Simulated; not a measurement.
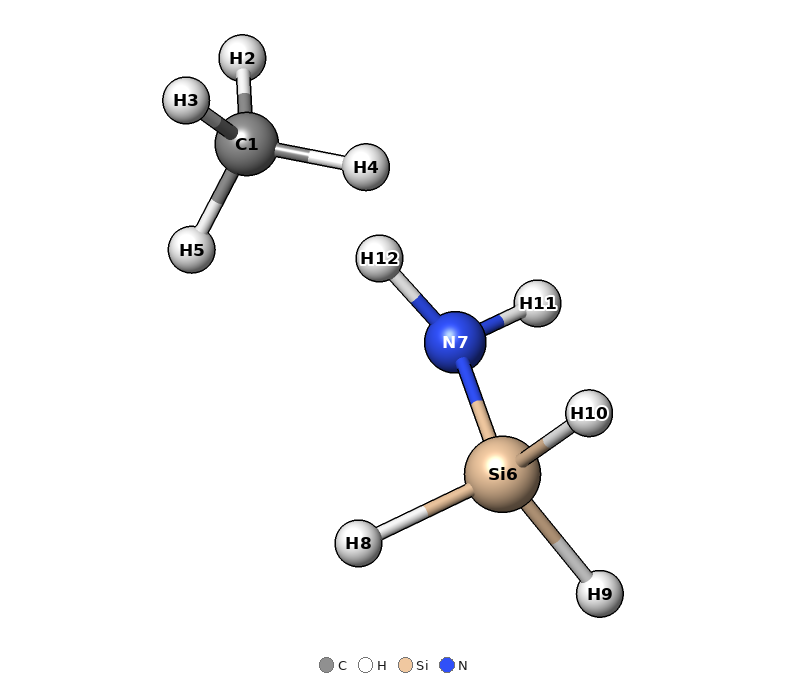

Sticks follow a distance rule. Harmonic vibrations computed with RKS PBE0-D4/def2-TZVP at a stationary point of the same level.

How many imaginary frequencies does it have?

A minimum: no imaginary frequency, and the lowest mode lies at 34 cm⁻¹.

List the wavenumbers.

30 modes: 34, 52, 70, 74, 90, 120, 190, 402, 626, 703, 853, 918, 926, 975, 985, 1326, 1328, 1330, 1551, 1553, 1584, 2172, 2226, 2230, 3042, 3160, 3164, 3168, 3602, 3694 cm⁻¹.

Time and hardware: the PBE0-D4/def2-TZVP vibrational analysis behind this (12 atoms in its input) took 69 s on 4 threads of Arm Neoverse V1. The host was shared, so the time is rough. The program was a development build.
